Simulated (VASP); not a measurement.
# The band structure of 1T-TiTe₂ monolayer

1T-TiTe₂ monolayer; a = 3.748 Å in the plane. The plot shows bands calculated in VASP with the r²SCAN functional (a plane-wave cutoff of 350 eV and 9 × 9 × 1 k-points). Dots are the computed points. Zero is the Fermi level.

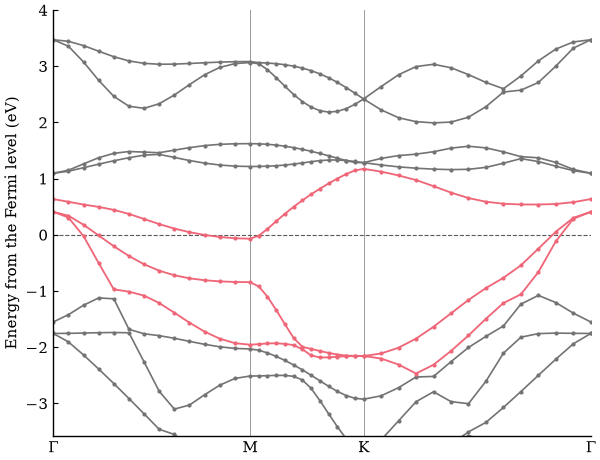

There is no gap: three bands pass through the Fermi level on the path. The lowest of them runs from −2.47 eV between K and Γ (about 23 % of the way from K) to 0.41 eV at Γ. Another, higher up, runs from −2.16 eV at K to 0.41 eV at Γ. Spin–orbit coupling is left out.

Measured cost: 76 s on 4 MPI ranks of Intel Xeon Platinum 8259CL at 2.50GHz (Skylake/Cascade Lake), shared host (VASP, SCF and bands, r2SCAN+rVV10, TiTe2, 3 atoms, k-mesh 9×9×1, cutoff 350 eV).
